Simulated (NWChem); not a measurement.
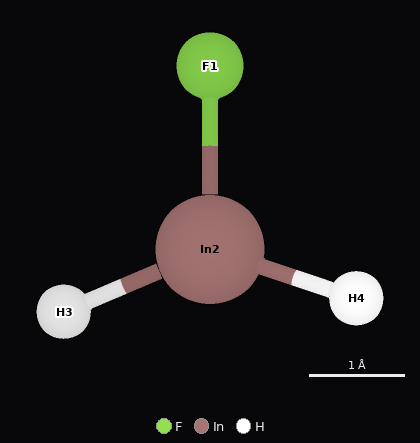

**Figure 1.** The input geometry (ball-and-stick view, seen at a tilt; atoms are numbered from 1 in the order of the input). Sticks mark near contacts.

# InH2F: single-point calculation

- system: InH2F
- method: B97-D/STO-3G, RKS, dispersion own D2 (NWChem 7.3.0)

## Input
```
start work
title "FH2In"
memory total 2200 mb
charge 0

geometry noautosym nocenter noautoz
  F    -1.645680   -0.614320    0.193650
  In    0.180520    0.067370   -0.021250
  H     1.290420   -0.950020    0.772950
  H     0.174720    1.496980   -0.945350
end

basis spherical bse
  * library STO-3G
end

dft
  xc becke97-d
  grid fine
  convergence energy 1e-08
  maxiter 100
  mulliken
  print low
end

task dft energy
```

Run on 1 thread of AMD EPYC (Zen 4), 16 GiB of memory available, shared host.

Command:
```bash
nwchem work.nw > work.out
```

## The program's output
```
Northwest Computational Chemistry Package (NWChem) 7.3.0
             --------------------------------------------------------

           Job information
           ---------------

    nwchem branch   = 7.3.0
    use scalapack   = T
    input           = work.nw
    prefix          = work.
    data base       = ./work.db
    status          = startup
    nproc           =        1

           Memory information
           ------------------

    heap     =     72089600 doubles =      550.0 Mbytes
    stack    =     72089597 doubles =      550.0 Mbytes
    global   =    144179200 doubles =     1100.0 Mbytes (distinct from heap & stack)
    total    =    288358397 doubles =     2200.0 Mbytes
    verify   = yes
    hardfail = no

           Directory information
           ---------------------

  0 permanent = .
  0 scratch   = .

                                NWChem Input Module
                                -------------------

                                       FH2In
                                       -----

 Scaling coordinates for geometry "geometry" by  1.889725989
 (inverse scale =  0.529177249)

                             Geometry "geometry" -> ""
                             -------------------------

 Output coordinates in angstroms (scale by  1.889725989 to convert to a.u.)

  No.       Tag          Charge          X              Y              Z
 ---- ---------------- ---------- -------------- -------------- --------------
    1 F                    9.0000    -1.64568000    -0.61432000     0.19365000
    2 In                  49.0000     0.18052000     0.06737000    -0.02125000
    3 H                    1.0000     1.29042000    -0.95002000     0.77295000
    4 H                    1.0000     0.17472000     1.49698000    -0.94535000

      Atomic Mass
      -----------

      F                 18.998400
      In               114.904100
      H                  1.007825

 Effective nuclear repulsion energy (a.u.)     152.7919670467

            Nuclear Dipole moment (a.u.)
            ----------------------------
        X                 Y               Z
 ---------------- ---------------- ----------------
    -8.5047118116    -3.1762325443     1.0000429932

            XYZ format geometry
            -------------------
     4
 geometry
 F                    -1.64568000    -0.61432000     0.19365000
 In                    0.18052000     0.06737000    -0.02125000
 H                     1.29042000    -0.95002000     0.77295000
 H                     0.17472000     1.49698000    -0.94535000

 ==============================================================================
                                internuclear distances
 ------------------------------------------------------------------------------
       center one      |      center two      | atomic units |  angstroms
 ------------------------------------------------------------------------------
    2 In               |   1 F                |     3.70593  |     1.96109
    3 H                |   2 In               |     3.21682  |     1.70227
    4 H                |   2 In               |     3.21685  |     1.70229
 ------------------------------------------------------------------------------
                         number of included internuclear distances:          3
 ==============================================================================

 ==============================================================================
                                 internuclear angles
 ------------------------------------------------------------------------------
        center 1       |       center 2       |       center 3       |  degrees
 ------------------------------------------------------------------------------
    1 F                |   2 In               |   3 H                |   110.38
    1 F                |   2 In               |   4 H                |   110.38
    3 H                |   2 In               |   4 H                |   139.24
 ------------------------------------------------------------------------------
                            number of included internuclear angles:          3
 ==============================================================================

 Summary of "ao basis" -> "" (spherical)
 ------------------------------------------------------------------------------
       Tag                 Description            Shells   Functions and Types
 ---------------- ------------------------------  ------  ---------------------
 *                           STO-3G                   on all atoms

                                 NWChem DFT Module
                                 -----------------

                                       FH2In

                      Basis "ao basis" -> "ao basis" (spherical)
                      -----
  [basis functions not shown]

 Summary of "ao basis" -> "ao basis" (spherical)
 ------------------------------------------------------------------------------
       Tag                 Description            Shells   Functions and Types
 ---------------- ------------------------------  ------  ---------------------
 F                           STO-3G                  3        5   2s1p
 In                          STO-3G                 11       27   5s4p2d
 H                           STO-3G                  1        1   1s

  Caching 1-el integrals
   Time after variat. SCF:      0.1

     ---------------------------------------------
      Total Density - Mulliken Population Analysis
     ---------------------------------------------

    Atom       Charge   Shell Charges
 -----------   ------   -------------------------------------------------------
    1 F    9     9.73   2.00  1.96  5.76
    2 In  49    47.89   2.00  2.00  6.00  2.00  5.99  2.01  5.97  1.09  0.91 10.00  9.93
    3 H    1     1.19   1.19
    4 H    1     1.19   1.19
   Time prior to 1st pass:      0.1

           Memory utilization after 1st SCF pass:
           Heap Space remaining (MW):       37.10            37095632
          Stack Space remaining (MW):       72.09            72089268

   convergence    iter        energy       DeltaE   RMS-Dens  Diis-err    time
 ---------------- ----- ----------------- --------- --------- ---------  ------
 d= 0,ls=0.0,diis     1  -5787.5157504137 -5.94D+03  1.88D-01  3.53D-01     0.4
 d= 0,ls=0.0,diis     2  -5780.0309713384  7.48D+00  1.74D-01  2.28D+01     0.7
 d= 0,ls=0.0,diis     3  -5787.6479012948 -7.62D+00  4.87D-03  3.91D-02     0.9
 d= 0,ls=0.0,diis     4  -5787.6519292846 -4.03D-03  1.83D-03  2.09D-02     1.1
 d= 0,ls=0.0,diis     5  -5787.6541402311 -2.21D-03  3.45D-03  1.09D-02     1.4
  Resetting Diis
 d= 0,ls=0.0,diis     6  -5787.6565443765 -2.40D-03  6.31D-04  1.55D-04     1.6
 d= 0,ls=0.0,diis     7  -5787.6565822418 -3.79D-05  1.61D-04  1.23D-06     1.9
 d= 0,ls=0.0,diis     8  -5787.6565801703  2.07D-06  1.18D-04  1.02D-05     2.1
 d= 0,ls=0.0,diis     9  -5787.6565825915 -2.42D-06  9.03D-06  1.81D-08     2.4
 d= 0,ls=0.0,diis    10  -5787.6565825972 -5.72D-09  2.95D-07  2.40D-11     2.6

         Total DFT energy =    -5787.656582597202
      One electron energy =    -8314.315606726606
           Coulomb energy =     2545.053032102289
    Exchange-Corr. energy =     -171.185384577325
 Nuclear repulsion energy =      152.791967046680

    Dispersion correction =       -0.000590442240

 Numeric. integr. density =       59.999998764848

     Total iterative time =      2.5s

     ---------------------------------------------
      Total Density - Mulliken Population Analysis
     ---------------------------------------------

    Atom       Charge   Shell Charges
 -----------   ------   -------------------------------------------------------
    1 F    9     9.20   2.00  1.97  5.23
    2 In  49    48.49   2.00  2.00  6.00  2.00  5.99  2.01  5.97  1.15  1.54  9.99  9.83
    3 H    1     1.15   1.15
    4 H    1     1.15   1.15

     -------------------------------------------
      Total Density - Lowdin Population Analysis
     -------------------------------------------

    Atom       Charge   Shell Charges
 -----------   ------   -------------------------------------------------------
    1 F    9     9.16   2.00  1.92  5.24
    2 In  49    48.57   2.00  2.00  6.00  2.00  5.99  1.99  5.88  1.14  1.74  9.99  9.83
    3 H    1     1.14   1.14
    4 H    1     1.14   1.14

 Task  times  cpu:        2.6s     wall:        2.6s
 Total times  cpu:        2.6s     wall:        2.6s
```

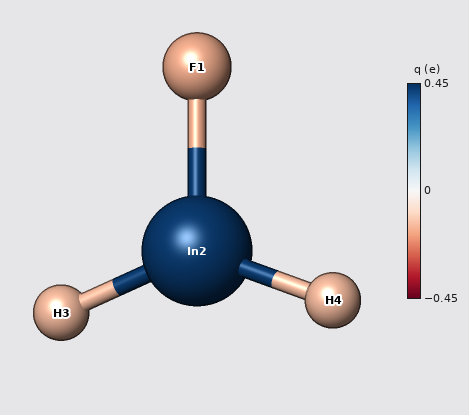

**Figure 2.** Löwdin charges, as the colour of each atom (ball-and-stick view, seen at a tilt; atoms are numbered from 1 in the order of the input). By element: F −0.16, In +0.43 and H −0.14 e.

## Summary

- outcome: converged
- total energy: −5787.656583 hartree
- dispersion energy: −0.000590 hartree
- wall time: 3.3 s
- peak memory: 0.11 GiB
